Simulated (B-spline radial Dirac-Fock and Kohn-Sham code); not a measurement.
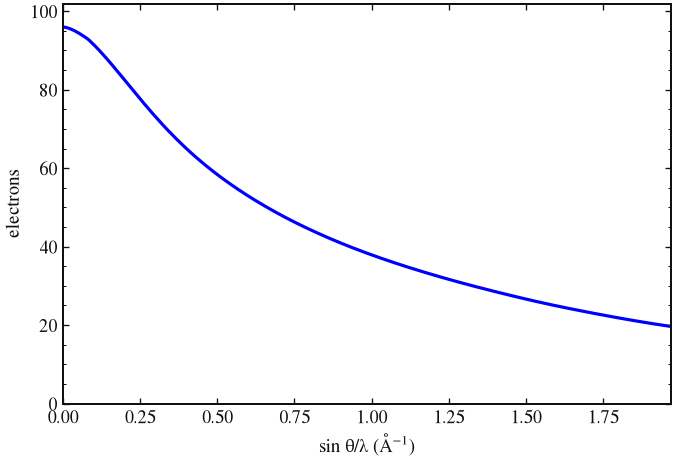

The X-ray form factor f against sin θ/λ. Method: the spherical Dirac–Fock density (average of configuration) (computed with a B-spline radial atomic code).

The nuclear charge is 97. What is the species?

Bk⁺: f(0) = 96 electrons, so the charge is 97 − 96 = +1.
